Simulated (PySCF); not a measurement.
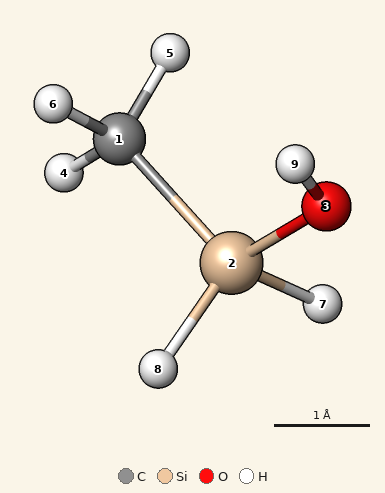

Figure 1. The structure as given in the input (ball-and-stick view, seen at a tilt; atoms are numbered from 1 in the order of the input). Bond lengths as drawn: C–H 1.05 to 1.11 Å, C–Si 1.87 Å, H–O 0.97 Å, H–Si 1.46 to 1.47 Å and O–Si 1.62 Å.

## CH6OSi: geometry relaxation

- system: CH6OSi, SMILES C[SiH2]O
- method: PBE0-D3(BJ)/def2-SVP geometry optimisation, gas phase (PySCF 2.14.0)

It belongs to a series of runs on one base structure; here: H on Si replaced by CH3.

## Input file
```
{"job": {"xc": "PBE0", "basis": "def2-SVP", "d3": "d3bj", "grid": 1, "shake": 0.01, "kind": "geom"}, "charge": 0, "multiplicity": 1}
C     -1.149670    -0.072470    -0.015180
Si     0.685200    -0.422400     0.050740
O      1.558360     0.862500    -0.423980
H     -1.720600    -0.931680     0.200720
H     -1.470230     0.292870    -1.016310
H     -1.464160     0.723910     0.693890
H      1.105650    -1.416380    -0.928770
H      1.056500    -0.789830     1.421920
H      1.456740     1.736330    -0.016750
```

The first line tells a small driver script what to run in PySCF; the rest is the geometry in Å.

Run as:
```bash
OMP_NUM_THREADS=1 python <driver script> task.json out
```

## Log
```
step   0  E = -406.03677918  max force = 0.036664
step   1  E = -406.04162585  max force = 0.008529
step   2  E = -406.04200936  max force = 0.002196
step   3  E = -406.04208177  max force = 0.001216
step   4  E = -406.04209813  max force = 0.000486
step   5  E = -406.04210204  max force = 0.000218
optimisation converged
```

## Trajectory as extended XYZ (Å, eV, eV/Å), 6 frames, from step=0 to step=5
```
9
Properties=species:S:1:pos:R:3:forces:R:3 step=0 energy=-11048.82354
C    -1.1497   -0.0725   -0.0152    0.4136   1.8056  -0.5900
Si    0.6852   -0.4224    0.0507   -0.7715  -0.0705   0.1300
O     1.5584    0.8625   -0.4240    0.8002   1.8853  -0.2892
H    -1.7206   -0.9317    0.2007   -0.9983  -1.5189   0.4253
H    -1.4702    0.2929   -1.0163    0.2514  -0.2071   0.2250
H    -1.4642    0.7239    0.6939    0.2341  -0.2761  -0.0516
H     1.1057   -1.4164   -0.9288   -0.0093  -0.7040  -0.2577
H     1.0565   -0.7898    1.4219    0.0693  -0.3594   0.5571
H     1.4567    1.7363   -0.0168    0.0105  -0.5550  -0.1490
9
Properties=species:S:1:pos:R:3:forces:R:3 step=1 energy=-11048.95542
C    -1.1648   -0.0529   -0.0079   -0.2233  -0.2826   0.0124
Si    0.6800   -0.3692   -0.0481   -0.0491  -0.0548   0.0758
O     1.5481    1.0012   -0.4775   -0.1098   0.0737   0.4386
H    -1.7374   -0.9787    0.2174    0.2494   0.2037  -0.0606
H    -1.5248    0.3295   -0.9742    0.0095   0.0356  -0.0491
H    -1.4284    0.6808    0.7660   -0.0083   0.1062   0.0695
H     0.9992   -1.4234   -1.0487    0.0494   0.0575  -0.0845
H     1.0992   -0.8664    1.3067    0.0411   0.0648  -0.0289
H     1.5865    1.6603    0.2331    0.0412  -0.2041  -0.3732
9
Properties=species:S:1:pos:R:3:forces:R:3 step=2 energy=-11048.96586
C    -1.1711   -0.0535   -0.0049   -0.0868  -0.0301   0.0236
Si    0.6722   -0.3748   -0.0391    0.0341   0.0196  -0.0204
O     1.5399    0.9904   -0.4721   -0.0602  -0.0682   0.1129
H    -1.7268   -0.9811    0.2152    0.0468   0.0241  -0.0065
H    -1.5255    0.3309   -0.9744    0.0266  -0.0019   0.0075
H    -1.4374    0.6824    0.7714    0.0152  -0.0039  -0.0186
H     1.0056   -1.4105   -1.0566   -0.0057   0.0193  -0.0245
H     1.1081   -0.8636    1.3113   -0.0034   0.0121  -0.0012
H     1.5928    1.6610    0.2158    0.0336   0.0289  -0.0728
9
Properties=species:S:1:pos:R:3:forces:R:3 step=3 energy=-11048.96783
C    -1.1744   -0.0571   -0.0013   -0.0006   0.0261   0.0120
Si    0.6693   -0.3748   -0.0346    0.0457   0.0403  -0.0310
O     1.5371    0.9873   -0.4692   -0.0302  -0.0625   0.0212
H    -1.7214   -0.9877    0.2160   -0.0173  -0.0277   0.0074
H    -1.5236    0.3273   -0.9722    0.0053  -0.0057  -0.0002
H    -1.4424    0.6783    0.7743    0.0015  -0.0074  -0.0091
H     1.0026   -1.4016   -1.0614   -0.0097   0.0019  -0.0016
H     1.1081   -0.8632    1.3143   -0.0057  -0.0060   0.0035
H     1.6023    1.6725    0.2008    0.0109   0.0411  -0.0021
9
Properties=species:S:1:pos:R:3:forces:R:3 step=4 energy=-11048.96827
C    -1.1753   -0.0602    0.0015    0.0170   0.0182   0.0040
Si    0.6698   -0.3729   -0.0333    0.0184   0.0248  -0.0144
O     1.5359    0.9881   -0.4689   -0.0071  -0.0250   0.0034
H    -1.7188   -0.9933    0.2184   -0.0133  -0.0148   0.0049
H    -1.5234    0.3228   -0.9702   -0.0038  -0.0058   0.0001
H    -1.4455    0.6748    0.7763   -0.0037  -0.0043  -0.0026
H     1.0006   -1.3971   -1.0635   -0.0033  -0.0018   0.0025
H     1.1088   -0.8632    1.3149   -0.0004  -0.0060   0.0000
H     1.6055    1.6823    0.1914   -0.0037   0.0146   0.0020
9
Properties=species:S:1:pos:R:3:forces:R:3 step=5 energy=-11048.96838
C    -1.1749   -0.0626    0.0036    0.0112   0.0037   0.0003
Si    0.6711   -0.3711   -0.0334   -0.0024   0.0062  -0.0009
O     1.5345    0.9903   -0.4700    0.0070  -0.0017  -0.0016
H    -1.7164   -0.9972    0.2215   -0.0021  -0.0019   0.0025
H    -1.5248    0.3182   -0.9684   -0.0048  -0.0038  -0.0001
H    -1.4470    0.6722    0.7776   -0.0032  -0.0005   0.0011
H     1.0009   -1.3949   -1.0643    0.0007  -0.0005   0.0011
H     1.1112   -0.8627    1.3141    0.0026  -0.0026  -0.0018
H     1.6030    1.6890    0.1859   -0.0089   0.0012  -0.0006
```

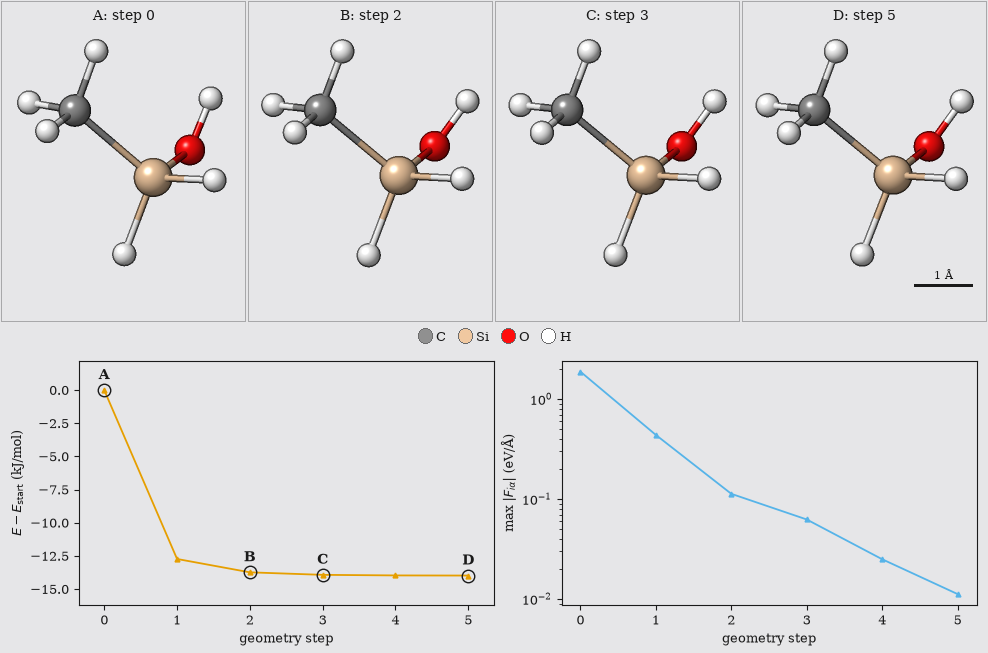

Figure 2. Frames of the relaxation (ball-and-stick view, seen at a tilt) above the curves, on which the letters mark them (steps are counted from 0).

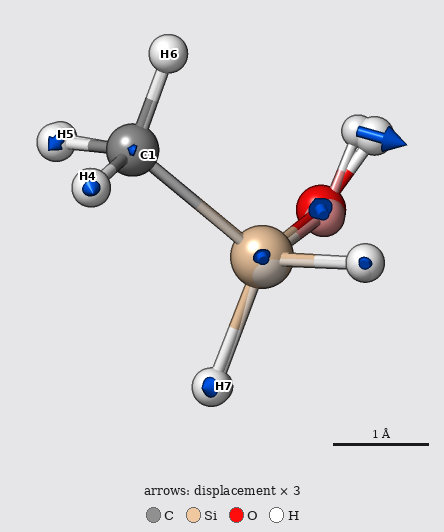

Figure 3. Start (faint) and end (solid) with the displacements as blue arrows, magnified 3 times (ball-and-stick view, seen at a tilt). The two geometries are laid on each other by the best rigid fit. The energy falls by 14.0 kJ/mol in 5 geometry steps. The largest force component goes from 1.9 to 0.011 eV/Å. H9 moves most after the best rigid fit: 0.19 Å. By element the largest moves are H 0.19 Å, O 0.12 Å, Si 0.06 Å, C 0.03 Å. Distances before and after: C1–H4 1.054 → 1.102 Å, Si2–O3 1.624 → 1.670 Å, Si2–H8 1.467 → 1.500 Å, Si2–H7 1.457 → 1.490 Å. Among the angles that change: Si2–O3–H9 122.3° → 116.8°, O3–Si2–H7 100.8° → 105.4°, H7–Si2–H8 112.6° → 109.4°. (Atoms are counted from 1 in the order of the input.)

## Results in brief

| quantity | value |
| --- | --- |
| outcome | converged |
| total energy | −406.042102 hartree |
| dipole moment | 1.71 D |
| point group | C1 |
| hardware | 1 CPU thread, shared host |
| wall time | 9.3 s |
| peak memory | 0.33 GiB |

Hardware used: one thread of Arm Neoverse V2. The machine was shared with other jobs.
